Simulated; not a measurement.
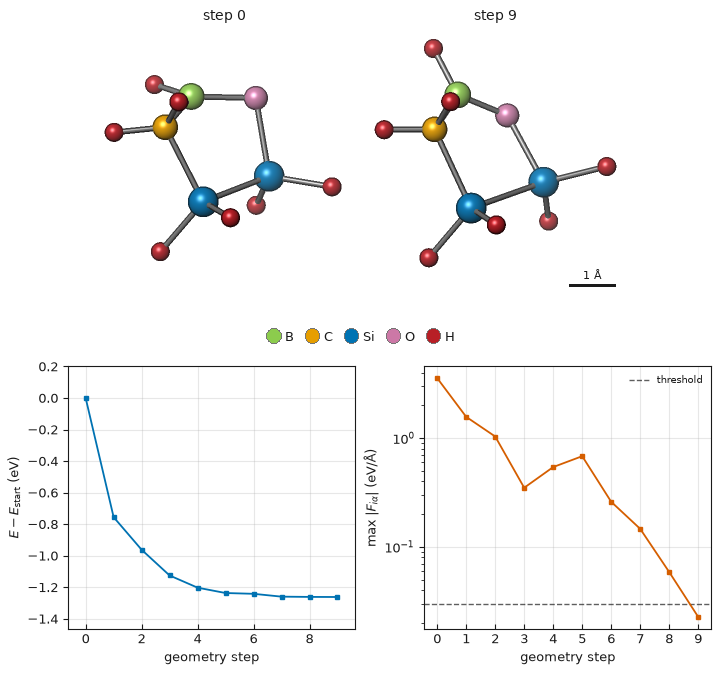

First and last geometry of a relaxation of CH7BOSi2 (coarse preliminary run), with the history of the run. A ball-and-stick model, seen from a free direction.

The start comes from a force field.

All numbers below come from an electronic-structure code, RKS PBE-D4/def2-SVP.

Input
```yaml
crystal:
  periodic: [false, false, false]
  atoms:
    - {symbol: B, position_ang: [-0.948100, 0.931500, -0.633900]}
    - {symbol: C, position_ang: [0.546200, 1.218700, -0.330200]}
    - {symbol: Si, position_ang: [1.039900, -0.304700, 0.572300]}
    - {symbol: Si, position_ang: [-0.653500, -1.424200, -0.004500]}
    - {symbol: O, position_ang: [-1.418500, -0.352000, -1.153200]}
    - {symbol: H, position_ang: [-1.788300, 1.674700, -0.094700]}
    - {symbol: H, position_ang: [1.146100, 1.316200, -1.273000]}
    - {symbol: H, position_ang: [0.727900, 2.140500, 0.294800]}
    - {symbol: H, position_ang: [1.111400, -0.064700, 2.080900]}
    - {symbol: H, position_ang: [2.307300, -0.873700, 0.044600]}
    - {symbol: H, position_ang: [-0.382900, -2.703800, -0.631400]}
    - {symbol: H, position_ang: [-1.610600, -1.613800, 1.162300]}
basis:
  gaussian: {orbitals: def2-SVP}
hamiltonian: {xc: pbe, dispersion: d4}
relax: {f_tol: 0.03, max_steps: 200}
```

Run as
```bash
dft run in.yaml --threads 4 --pin off --events-out ev --progress --plain --max-ram 10444MiB
```

> What do the curves and the structures tell?

It converged. The energy falls by 1.261 eV in 9 geometry steps. The largest force component goes from 3.6 to 0.023 eV/Å. The largest move after the best rigid fit is that of H6, 0.91 Å. By element the largest moves are H 0.91 Å, O 0.71 Å, Si 0.20 Å, B 0.13 Å, C 0.07 Å. Near-neighbour distances that change, for instance: Si3–Si4 2.110 → 2.357 Å, B1–O5 1.462 → 1.367 Å, C2–Si3 1.838 → 1.909 Å, Si4–H11 1.450 → 1.505 Å. Bond angles that change, for instance: B1–O5–Si4 99.5° → 120.9°, B1–C2–Si3 101.6° → 109.7°, Si3–Si4–H12 111.2° → 119.0°. Among other motions, torsion angles change about B1–O5 by about 55°, B1–C2 by about 40°, Si4–O5 by about 35°. The run took 13 s on 4 threads of Arm Neoverse V2, on a shared host.
